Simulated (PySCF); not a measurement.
**C5H4F3O3P: density, localisation and related maps**

```tsv
atom	x (Å)	y (Å)	z (Å)
O	-1.6536	0.9526	1.7687
P	-1.2722	0.4796	0.4446
O	-1.8937	1.3193	-0.7614
C	0.4743	0.3214	0.0894
C	1.5669	0.4795	0.8998
C	2.6871	0.2103	0.0868
C	2.1898	-0.0943	-1.1472
O	0.8577	-0.0326	-1.1547
C	-1.9634	-1.2363	0.0495
F	-1.6901	-1.6658	-1.1829
F	-1.4829	-2.1489	0.8986
F	-3.2930	-1.2172	0.1791
H	-2.4734	2.0101	-0.4285
H	1.5476	0.7549	1.9339
H	3.7164	0.2381	0.3786
H	2.6749	-0.3618	-2.0657
```

Geometry: GFN2-xTB.

These are results of PBE0/pcSseg-1, SCF density, gas phase, non-relativistic (PySCF 2.14.0), not measurements.

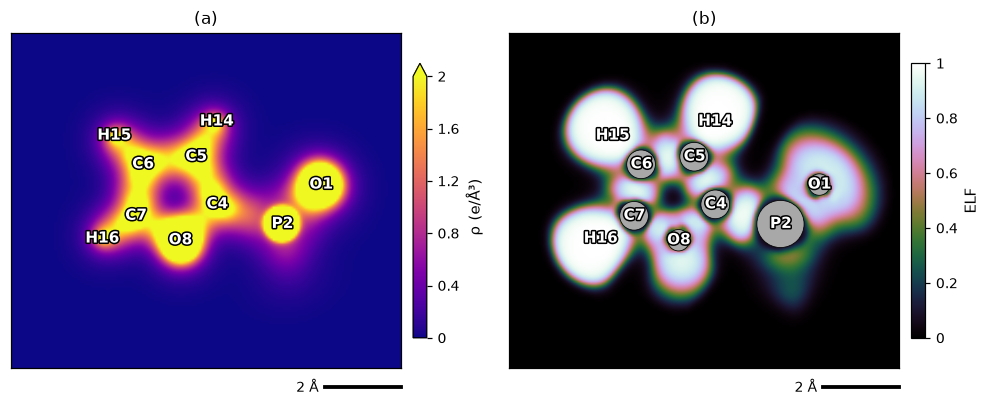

Figure 1. (a) total electron density; (b) ELF on the plane of atoms C4, C5 and H14. Grey discs cover the atomic cores in the ELF map.

Interpret the plot.

Answer. Atoms in the plane: O, P, C and H.
C–O (1.33 Å): ρ is about 2.5 e/Å³ halfway; the ELF peaks at about 0.90 between the atoms (a polar covalent bond).
C–C (1.36 Å): ρ is about 2.2 e/Å³ halfway; the ELF peaks at about 0.95 between the atoms: localised, covalent bonding.
P–O (1.46 Å): ρ is about 1.9 e/Å³ halfway; the ELF peaks at about 0.85 between the atoms: a polar covalent bond.
C–P (1.79 Å): ρ is about 1.3 e/Å³ halfway; the ELF peaks at about 0.95 between the atoms, as expected for a covalent bond.
C–C (1.41 Å): ρ is about 2 e/Å³ halfway; the ELF peaks at about 0.95 between the atoms, as expected for localised, covalent bonding.
The ELF also peaks beside O8 and O1, away from the bonds: lone-pair regions.

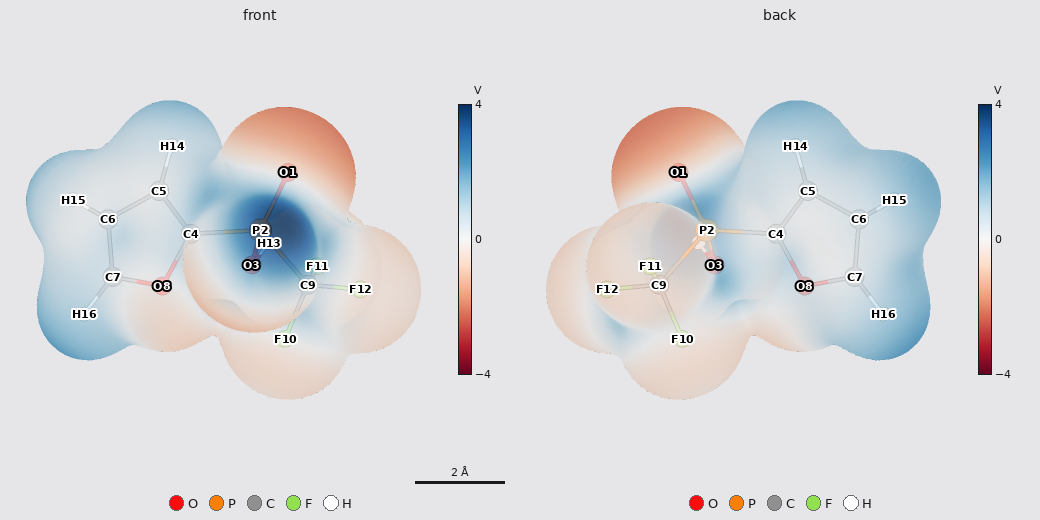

Figure 2. The molecular electrostatic potential painted on the density surface at 0.004 e/bohr³, seen from the front and from behind; the colour scale runs from red (negative) to blue (positive).

Where is the surface potential most negative and most positive?

Answer. The most negative region (about −1.9 V) lies over O1, the most positive (about +3.7 V) over H13. O1 is a likely acceptor of a hydrogen bond.

The PBE0/pcSseg-1 NMR shielding run behind this (16 atoms in its input) took 2.4 min on one thread (processor not recorded).
